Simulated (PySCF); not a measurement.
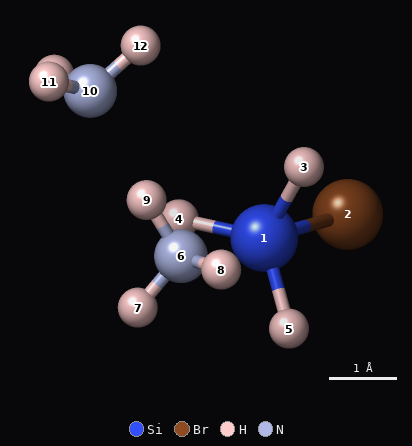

*The structure as given in the input (ball-and-stick view, seen at a tilt; atoms are numbered from 1 in the order of the input).*

## Geometry relaxation of SiN$_{2}$H$_{9}$Br

The run: geometry relaxation of SiN$_{2}$H$_{9}$Br. Method and program: PBE0-D3(BJ)/def2-SVPD geometry optimisation, gas phase (PySCF 2.14.0).

## Input
```
{"job": {"xc": "PBE0", "basis": "def2-SVPD", "d3": "d3bj", "grid": 2, "kind": "geom", "shake": 0.01}, "charge": 0, "multiplicity": 1, "parts": [{"atoms": "0-4", "charge": 0, "multiplicity": 1}, {"atoms": "5-8", "charge": 0, "multiplicity": 1}, {"atoms": "9-12", "charge": 0, "multiplicity": 1}]}
Si    -0.603391     0.042130    -0.059372
Br     1.617299     0.288156    -0.375959
H     -0.991027     1.465871    -0.257446
H     -0.844270    -0.858416    -1.158467
H     -0.581323    -0.471167     1.278907
N     -2.893240    -0.116205     0.226794
H     -3.147917    -1.075265     0.443854
H     -3.189554     0.476429     0.982184
H     -3.376731     0.175648    -0.611273
N     -4.125827     0.793340    -2.205289
H     -5.136739     0.820939    -2.336336
H     -3.765880     1.741155    -2.317189
H     -3.760315     0.250585    -2.976987
```

The first line tells a small driver script what to run in PySCF; the rest is the geometry in Å.

Run as:
```bash
OMP_NUM_THREADS=1 python <driver script> task.json out
```

## The program's output
```
step   0  E = -2977.59463204  max force = 0.021297
step   1  E = -2977.60012834  max force = 0.003950
step   2  E = -2977.59971101  max force = 0.007425
step   3  E = -2977.60041162  max force = 0.001251
step   4  E = -2977.60039799  max force = 0.001931
step   5  E = -2977.60047841  max force = 0.000451
step   6  E = -2977.60049494  max force = 0.000478
step   7  E = -2977.60052949  max force = 0.000365
step   8  E = -2977.60058089  max force = 0.000820
step   9  E = -2977.60064240  max force = 0.001037
step  10  E = -2977.60071777  max force = 0.000887
step  11  E = -2977.60079833  max force = 0.000438
step  12  E = -2977.60083303  max force = 0.000256
step  13  E = -2977.60084194  max force = 0.000187
optimisation converged
```

## Trajectory as extended XYZ (Å, eV, eV/Å), 14 frames, from step=0 to step=13
```
13
Properties=species:S:1:pos:R:3:forces:R:3 step=0 energy=-81024.47694
Si   -0.6034    0.0421   -0.0594   -0.8654   1.0722  -0.2792
Br    1.6173    0.2882   -0.3760    1.0952   0.0954  -0.1165
H    -0.9910    1.4659   -0.2575   -0.0095   0.0145   0.0218
H    -0.8443   -0.8584   -1.1585   -0.3235  -0.6309  -0.6365
H    -0.5813   -0.4712    1.2789   -0.0602  -0.4175   0.9966
N    -2.8932   -0.1162    0.2268    0.9553  -0.6788   0.4972
H    -3.1479   -1.0753    0.4439   -0.0980   0.0370   0.0588
H    -3.1896    0.4764    0.9822   -0.1474   0.2138   0.4657
H    -3.3767    0.1757   -0.6113   -0.4723   0.1765  -0.7304
N    -4.1258    0.7933   -2.2053   -0.2667   0.2312  -0.1392
H    -5.1367    0.8209   -2.3363    0.1390   0.1136   0.0703
H    -3.7659    1.7412   -2.3172   -0.1202  -0.1014  -0.0262
H    -3.7603    0.2506   -2.9770    0.1737  -0.1255  -0.1822
13
Properties=species:S:1:pos:R:3:forces:R:3 step=1 energy=-81024.62651
Si   -0.7181    0.0997   -0.0585   -0.0690  -0.2031   0.0599
Br    1.5924    0.3349   -0.4082    0.0647   0.0515  -0.0383
H    -1.0835    1.5267   -0.2481   -0.0580   0.0331  -0.0024
H    -0.9682   -0.8502   -1.1700    0.0265  -0.0248  -0.0958
H    -0.6299   -0.4384    1.3190    0.1009  -0.0026   0.1074
N    -2.8706   -0.1850    0.2936   -0.0984   0.2022  -0.0691
H    -3.1257   -1.1467    0.5035    0.0612  -0.0219   0.0099
H    -3.1733    0.3890    1.0773   -0.0371  -0.0325   0.0026
H    -3.3948    0.1154   -0.5460   -0.0084   0.0012   0.0244
N    -4.0643    0.8236   -2.2753    0.0220  -0.0122  -0.0284
H    -5.0681    0.8734   -2.4261   -0.0125   0.0000  -0.0066
H    -3.6995    1.7658   -2.3924    0.0104   0.0088   0.0112
H    -3.6766    0.2686   -3.0351   -0.0023   0.0004   0.0251
13
Properties=species:S:1:pos:R:3:forces:R:3 step=2 energy=-81024.61515
Si   -0.7024    0.0511   -0.0395   -0.1751   0.3737  -0.1757
Br    1.5971    0.3610   -0.4289    0.0253  -0.0162  -0.0046
H    -1.1188    1.4687   -0.2371    0.1904   0.0156   0.0184
H    -0.9474   -0.8816   -1.1713   -0.0321  -0.0709   0.0578
H    -0.5690   -0.4766    1.3427   -0.1035  -0.0430  -0.0016
N    -2.8918   -0.1412    0.2848    0.1224  -0.3818   0.1781
H    -3.1025   -1.1164    0.4883   -0.1064   0.0531   0.0037
H    -3.2092    0.4086    1.0789    0.0127   0.0181   0.0141
H    -3.4290    0.1443   -0.5502    0.0801   0.0418  -0.0620
N    -4.0618    0.8233   -2.2757   -0.0327   0.0143  -0.0321
H    -5.0655    0.8740   -2.4293    0.0048   0.0061  -0.0167
H    -3.6948    1.7652   -2.3903    0.0070  -0.0055   0.0072
H    -3.6721    0.2664   -3.0325    0.0072  -0.0053   0.0133
13
Properties=species:S:1:pos:R:3:forces:R:3 step=3 energy=-81024.63421
Si   -0.7156    0.0741   -0.0547   -0.0643   0.0501   0.0613
Br    1.5905    0.3575   -0.4316    0.0384   0.0050  -0.0296
H    -1.0930    1.5021   -0.2365    0.0141  -0.0047  -0.0194
H    -0.9548   -0.8801   -1.1708   -0.0366   0.0088   0.0101
H    -0.5934   -0.4585    1.3283   -0.0118  -0.0073  -0.0091
N    -2.8842   -0.1629    0.2967    0.0577  -0.0509  -0.0262
H    -3.1173   -1.1324    0.4970   -0.0291  -0.0029   0.0008
H    -3.2018    0.3955    1.0851    0.0092   0.0025   0.0089
H    -3.4059    0.1350   -0.5452    0.0081  -0.0027   0.0071
N    -4.0636    0.8242   -2.2778    0.0033   0.0061  -0.0019
H    -5.0668    0.8757   -2.4338    0.0052   0.0042  -0.0101
H    -3.6945    1.7653   -2.3908    0.0016  -0.0063   0.0007
H    -3.6719    0.2660   -3.0324    0.0043  -0.0020   0.0074
13
Properties=species:S:1:pos:R:3:forces:R:3 step=4 energy=-81024.63384
Si   -0.7262    0.0847   -0.0420   -0.0539  -0.0804  -0.0937
Br    1.5806    0.3565   -0.4454    0.0100   0.0089  -0.0032
H    -1.0987    1.5111   -0.2362   -0.0081   0.0230   0.0229
H    -0.9870   -0.8639   -1.1583    0.0742  -0.0099  -0.0181
H    -0.5985   -0.4501    1.3391    0.0099   0.0127   0.0092
N    -2.8724   -0.1753    0.2912   -0.0499   0.0827   0.0993
H    -3.1196   -1.1409    0.4927    0.0148  -0.0246  -0.0051
H    -3.1837    0.3863    1.0805   -0.0290  -0.0125   0.0010
H    -3.3965    0.1291   -0.5468    0.0123   0.0013  -0.0168
N    -4.0612    0.8248   -2.2778    0.0036  -0.0025   0.0077
H    -5.0635    0.8775   -2.4379    0.0018   0.0032  -0.0075
H    -3.6906    1.7652   -2.3912    0.0066   0.0007  -0.0001
H    -3.6675    0.2649   -3.0300    0.0077  -0.0027   0.0044
13
Properties=species:S:1:pos:R:3:forces:R:3 step=5 energy=-81024.63603
Si   -0.7286    0.0798   -0.0517   -0.0232  -0.0088   0.0179
Br    1.5788    0.3613   -0.4505    0.0104   0.0053  -0.0126
H    -1.1024    1.5077   -0.2384   -0.0003   0.0041  -0.0021
H    -0.9747   -0.8727   -1.1677   -0.0002   0.0000  -0.0042
H    -0.5986   -0.4534    1.3303    0.0196   0.0041  -0.0038
N    -2.8765   -0.1703    0.3006   -0.0228   0.0042  -0.0104
H    -3.1194   -1.1385    0.4964    0.0015  -0.0045  -0.0022
H    -3.1956    0.3873    1.0893    0.0016   0.0001   0.0057
H    -3.3947    0.1333   -0.5414   -0.0114  -0.0024   0.0044
N    -4.0593    0.8250   -2.2772    0.0077  -0.0029   0.0096
H    -5.0612    0.8784   -2.4400    0.0029   0.0021  -0.0051
H    -3.6876    1.7649   -2.3907    0.0067   0.0015  -0.0008
H    -3.6642    0.2640   -3.0279    0.0076  -0.0028   0.0035
13
Properties=species:S:1:pos:R:3:forces:R:3 step=6 energy=-81024.63648
Si   -0.7297    0.0811   -0.0536   -0.0117  -0.0035   0.0057
Br    1.5768    0.3657   -0.4618    0.0054   0.0047  -0.0114
H    -1.1029    1.5098   -0.2379   -0.0123  -0.0088  -0.0018
H    -0.9754   -0.8736   -1.1682   -0.0115   0.0077   0.0033
H    -0.5896   -0.4510    1.3279   -0.0082   0.0031  -0.0066
N    -2.8843   -0.1714    0.3021    0.0246   0.0005   0.0056
H    -3.1246   -1.1407    0.4957   -0.0012   0.0024   0.0001
H    -3.2011    0.3844    1.0930   -0.0015  -0.0056   0.0017
H    -3.4034    0.1337   -0.5389   -0.0033  -0.0002   0.0009
N    -4.0542    0.8248   -2.2752   -0.0004   0.0009   0.0013
H    -5.0556    0.8792   -2.4417    0.0049   0.0023  -0.0053
H    -3.6814    1.7643   -2.3895    0.0071  -0.0001   0.0014
H    -3.6576    0.2623   -3.0239    0.0082  -0.0034   0.0049
13
Properties=species:S:1:pos:R:3:forces:R:3 step=7 energy=-81024.63742
Si   -0.7409    0.0829   -0.0586    0.0188   0.0095   0.0009
Br    1.5641    0.3759   -0.4875   -0.0118   0.0019  -0.0060
H    -1.1169    1.5113   -0.2401   -0.0130  -0.0081  -0.0039
H    -0.9880   -0.8733   -1.1715   -0.0180   0.0064   0.0025
H    -0.5846   -0.4472    1.3217   -0.0145  -0.0003  -0.0043
N    -2.8888   -0.1736    0.3084    0.0185  -0.0110   0.0031
H    -3.1279   -1.1444    0.4960    0.0001   0.0044   0.0034
H    -3.2062    0.3771    1.1027    0.0026  -0.0038   0.0019
H    -3.4087    0.1351   -0.5309   -0.0013   0.0016  -0.0006
N    -4.0432    0.8251   -2.2715   -0.0038   0.0026  -0.0034
H    -5.0429    0.8821   -2.4477    0.0073   0.0019  -0.0042
H    -3.6664    1.7629   -2.3868    0.0073  -0.0024   0.0038
H    -3.6417    0.2584   -3.0147    0.0081  -0.0027   0.0067
13
Properties=species:S:1:pos:R:3:forces:R:3 step=8 energy=-81024.63882
Si   -0.7579    0.0870   -0.0669    0.0422   0.0163  -0.0128
Br    1.5434    0.3913   -0.5255   -0.0331  -0.0016   0.0029
H    -1.1413    1.5134   -0.2467   -0.0083  -0.0007  -0.0008
H    -1.0115   -0.8689   -1.1784   -0.0133  -0.0011  -0.0002
H    -0.5821   -0.4411    1.3116   -0.0078  -0.0023  -0.0018
N    -2.8944   -0.1782    0.3183   -0.0027  -0.0106  -0.0039
H    -3.1317   -1.1509    0.4987    0.0015   0.0035   0.0063
H    -3.2109    0.3661    1.1173    0.0037  -0.0022   0.0012
H    -3.4158    0.1356   -0.5187   -0.0001  -0.0001   0.0048
N    -4.0260    0.8253   -2.2658   -0.0028   0.0027  -0.0066
H    -5.0224    0.8868   -2.4577    0.0073   0.0020  -0.0043
H    -3.6420    1.7602   -2.3811    0.0068  -0.0045   0.0066
H    -3.6162    0.2520   -2.9995    0.0066  -0.0015   0.0084
13
Properties=species:S:1:pos:R:3:forces:R:3 step=9 energy=-81024.64049
Si   -0.7798    0.0938   -0.0806    0.0533   0.0165  -0.0200
Br    1.5134    0.4131   -0.5763   -0.0408  -0.0027   0.0071
H    -1.1745    1.5176   -0.2560   -0.0052   0.0035   0.0009
H    -1.0433   -0.8628   -1.1893   -0.0076  -0.0045  -0.0026
H    -0.5786   -0.4324    1.2949   -0.0030  -0.0041   0.0013
N    -2.9040   -0.1851    0.3313   -0.0192  -0.0066  -0.0061
H    -3.1373   -1.1599    0.5050    0.0028   0.0007   0.0073
H    -3.2170    0.3521    1.1365    0.0036   0.0008   0.0007
H    -3.4294    0.1340   -0.5015    0.0021  -0.0020   0.0077
N    -4.0018    0.8252   -2.2577   -0.0020   0.0011  -0.0064
H    -4.9929    0.8938   -2.4730    0.0052   0.0030  -0.0067
H    -3.6066    1.7557   -2.3707    0.0059  -0.0051   0.0092
H    -3.5797    0.2431   -2.9774    0.0049  -0.0006   0.0078
13
Properties=species:S:1:pos:R:3:forces:R:3 step=10 energy=-81024.64254
Si   -0.8071    0.1037   -0.1016    0.0456   0.0140  -0.0207
Br    1.4712    0.4448   -0.6463   -0.0370  -0.0026   0.0076
H    -1.2198    1.5235   -0.2693   -0.0022   0.0041   0.0040
H    -1.0860   -0.8535   -1.2063   -0.0030  -0.0058  -0.0010
H    -0.5727   -0.4209    1.2691    0.0001  -0.0047   0.0008
N    -2.9198   -0.1949    0.3500   -0.0173  -0.0013  -0.0106
H    -3.1461   -1.1723    0.5178    0.0016   0.0002   0.0070
H    -3.2262    0.3347    1.1625    0.0017   0.0029  -0.0013
H    -3.4510    0.1290   -0.4773    0.0028  -0.0050   0.0124
N    -3.9689    0.8243   -2.2469   -0.0014  -0.0013  -0.0032
H    -4.9505    0.9047   -2.4979    0.0026   0.0044  -0.0105
H    -3.5561    1.7482   -2.3523    0.0040  -0.0053   0.0109
H    -3.5288    0.2305   -2.9458    0.0026   0.0006   0.0047
13
Properties=species:S:1:pos:R:3:forces:R:3 step=11 energy=-81024.64474
Si   -0.8438    0.1179   -0.1324    0.0225   0.0065  -0.0092
Br    1.4090    0.4906   -0.7441   -0.0163   0.0002   0.0013
H    -1.2822    1.5320   -0.2848    0.0005   0.0017   0.0043
H    -1.1444   -0.8414   -1.2300   -0.0001  -0.0025   0.0007
H    -0.5633   -0.4059    1.2297   -0.0001  -0.0052   0.0012
N    -2.9418   -0.2084    0.3758   -0.0075   0.0022  -0.0108
H    -3.1577   -1.1886    0.5402    0.0002  -0.0018   0.0046
H    -3.2379    0.3141    1.1966   -0.0001   0.0067  -0.0021
H    -3.4834    0.1181   -0.4432    0.0024  -0.0057   0.0107
N    -3.9252    0.8221   -2.2329   -0.0032  -0.0051   0.0034
H    -4.8888    0.9220   -2.5391   -0.0004   0.0057  -0.0141
H    -3.4855    1.7353   -2.3203    0.0015  -0.0040   0.0111
H    -3.4589    0.2131   -2.9011    0.0006   0.0013  -0.0012
13
Properties=species:S:1:pos:R:3:forces:R:3 step=12 energy=-81024.64568
Si   -0.8784    0.1320   -0.1629   -0.0024  -0.0013   0.0028
Br    1.3450    0.5378   -0.8430    0.0035   0.0017  -0.0030
H    -1.3424    1.5399   -0.2967    0.0027  -0.0008   0.0052
H    -1.2015   -0.8292   -1.2529    0.0022   0.0007   0.0036
H    -0.5531   -0.3926    1.1889   -0.0006  -0.0037  -0.0007
N    -2.9629   -0.2214    0.4015    0.0074   0.0046  -0.0104
H    -3.1684   -1.2036    0.5668   -0.0008   0.0004   0.0018
H    -3.2488    0.2980    1.2278   -0.0015   0.0068  -0.0043
H    -3.5156    0.1040   -0.4097   -0.0001  -0.0057   0.0081
N    -3.8851    0.8182   -2.2207   -0.0046  -0.0071   0.0076
H    -4.8244    0.9413   -2.5875   -0.0028   0.0052  -0.0132
H    -3.4171    1.7194   -2.2812   -0.0019  -0.0027   0.0090
H    -3.3923    0.1961   -2.8570   -0.0011   0.0019  -0.0065
13
Properties=species:S:1:pos:R:3:forces:R:3 step=13 energy=-81024.64592
Si   -0.8723    0.1300   -0.1583   -0.0072  -0.0039   0.0030
Br    1.3539    0.5321   -0.8293    0.0077   0.0021  -0.0031
H    -1.3329    1.5390   -0.2917    0.0031   0.0023   0.0014
H    -1.1930   -0.8307   -1.2494    0.0035   0.0013  -0.0013
H    -0.5545   -0.3968    1.1943    0.0025  -0.0027   0.0005
N    -2.9585   -0.2188    0.3971    0.0005   0.0000   0.0029
H    -3.1652   -1.2000    0.5673    0.0005  -0.0007   0.0021
H    -3.2456    0.3049    1.2202   -0.0013   0.0053  -0.0022
H    -3.5115    0.1025   -0.4154   -0.0033  -0.0017  -0.0009
N    -3.8943    0.8165   -2.2231   -0.0016  -0.0047   0.0045
H    -4.8346    0.9407   -2.5871   -0.0028   0.0037  -0.0096
H    -3.4277    1.7188   -2.2802   -0.0010  -0.0019   0.0078
H    -3.4025    0.1988   -2.8645   -0.0005   0.0009  -0.0051
```

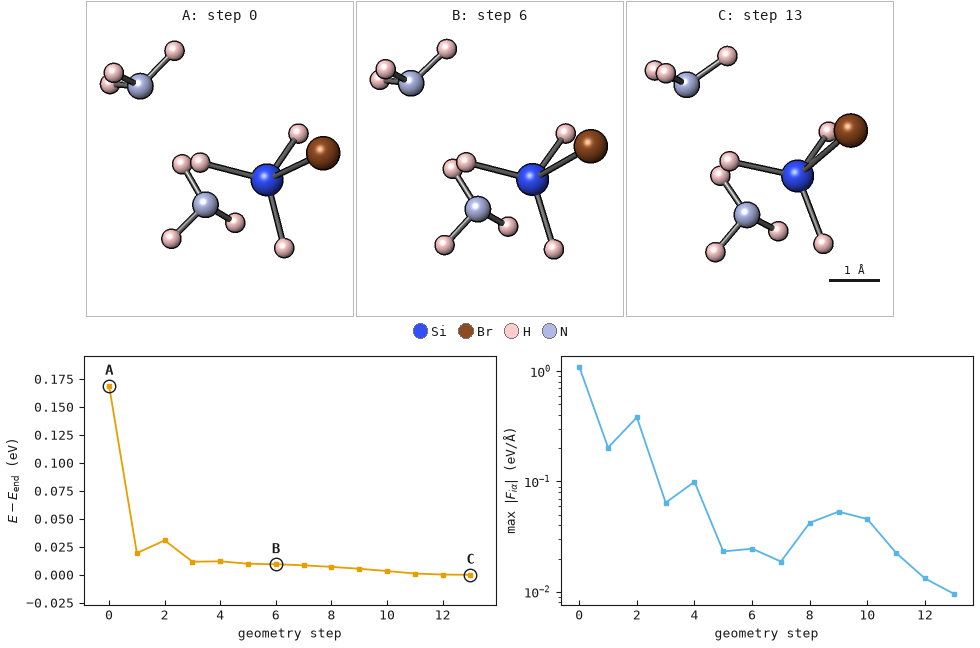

*Frames of the relaxation (ball-and-stick view, seen at a tilt) above the curves, on which the letters mark them (steps are counted from 0).*

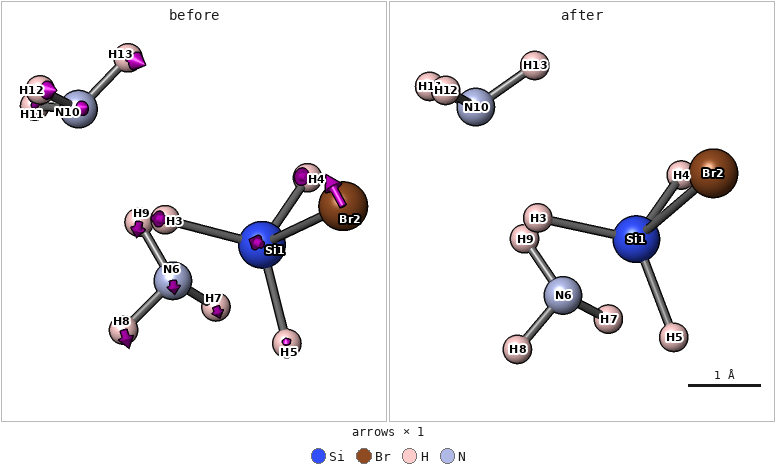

*Before (left) and after (right) the relaxation, at one scale (ball-and-stick view, seen at a tilt). The pink arrows give the displacements, at true length.*

The largest move after the best rigid fit is that of Br2, 0.55 Å. Largest moves by element: Br 0.55 Å, H 0.42 Å, Si 0.27 Å, N 0.25 Å. Distances before and after: Si1–Br2 2.257 → 2.360 Å, Si1–H5 1.434 → 1.486 Å, Si1–H4 1.441 → 1.489 Å, N6–H9 1.011 → 1.034 Å. Among the angles that change: Br2–Si1–H5 98.9° → 96.7°. After 13 geometry steps the energy has fallen by 0.169 eV. Largest force component: 1.1 eV/Å at the start, 0.0096 eV/Å at the end. (Atoms are counted from 1 in the order of the input.)

## Summary

```tsv
quantity	value
outcome	converged
total energy	−2977.600842 hartree
dipole moment	8.26 D
point group	C1
hardware	1 CPU thread, shared host
wall time	3.7 min
peak memory	0.68 GiB
```

Hardware: one thread of Arm Neoverse V1. The machine was shared with other jobs.
